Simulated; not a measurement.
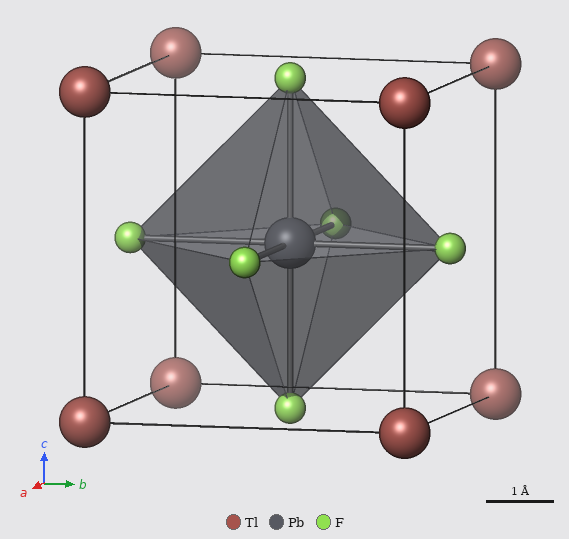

The figure gives a polyhedral picture of the atoms, viewed slightly off an axis. The conventional unit cell is outlined; an atom on or near a face, edge or corner is repeated at each equivalent position.

TlPbF3, cubic perovskite, space group Pm-3m (No. 221), a = 4.969 Å, b = 4.969 Å, c = 4.969 Å, α = 90.00°, β = 90.00°, γ = 90.00°. It goes back to a structure type filled with these elements by a generator (whether the compound takes this form wasn't checked). The cell was then strained or its atoms displaced on purpose. It was run through an electronic-structure code as a DFT input.

This one geometry was computed with an electronic-structure code (DFT, plane waves, PAW) at three levels of theory: HSE06, r2SCAN and PBE. It was relaxed with r2SCAN and then strained.

Q: Which level gives the highest pressure at this volume, and what does that say about its equilibrium volume?

A: Highest: PBE (-2.4 GPa), which points to the largest equilibrium volume. Lowest, with the smallest volume: r2SCAN (-4.2 GPa). Levels within 0.5 GPa of each other can't be told apart.

Q: How does the band gap change with the level of theory?

A: PBE: a gap of 2.18 eV, indirect; r2SCAN: a gap of 2.46 eV, indirect; HSE06: a gap of 3.13 eV, indirect.

Q: Collect the results in a table.

A:
| level | cutoff (eV) | k-mesh of the run's cell | gap (eV) | pressure (GPa) |
| --- | --- | --- | --- | --- |
| HSE06 | 420 | 4×4×4 | 3.13 | -3.1 |
| r2SCAN | 500 | 6×6×6 | 2.46 | -4.2 |
| PBE | 420 | 6×6×6 | 2.18 | -2.4 |

Gaps are taken on the k-mesh, the band path or extra points of each run.

Wall time of the runs with 5 atoms in the input: PBE single point, 8.4 s; r2SCAN single point, 17 s; HSE06 single point, 3.5 min. They ran on 2 threads (processor not recorded). Each time covers all that its run computed. The program was a development build.
